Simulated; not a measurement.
# Phonon dispersion of GeCl

A single layer of GeCl with a hexagonal cell, 5.0 Å from its lowest to its highest nuclei; a = 4.125 Å in the plane. The plot shows phonons computed with PBEsol by linear response on a 3 × 3 × 1 mesh of wavevectors. The density of states is smoothed a little.

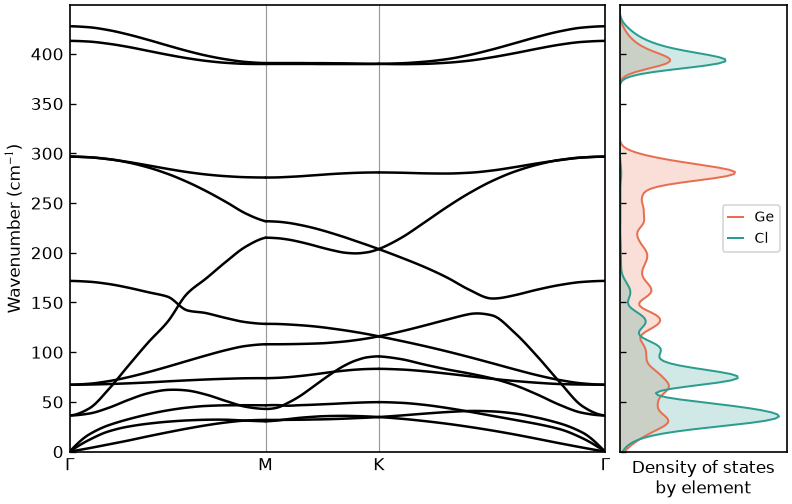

With four atoms in the primitive cell there are 12 branches, three of them acoustic. On the lines shown the spectrum ends at 428 cm⁻¹, at Γ. Between 297 and 390 cm⁻¹ there are no modes; this gap parts the lower 10 branches from the upper 2. Under the gap Ge carries about 55 % of the kinetic energy, over it Cl carries about 65 %. Half of the modes lie below 110 cm⁻¹, and the density of states is highest near 35.0 cm⁻¹. With these modes the heat capacity at 300 K is 92 % of the Dulong–Petit value. The zero-point energy comes to 31 meV per atom. The long-range electric field of polar modes is left out.

Cost of the run (DFPT phonons, PBEsol, GeCl, 4 atoms, k-mesh 9×9×1, cutoff 420 eV, q-mesh 3×3×1): 7.4 min of wall time on 4 threads of Arm Neoverse V1, shared host.
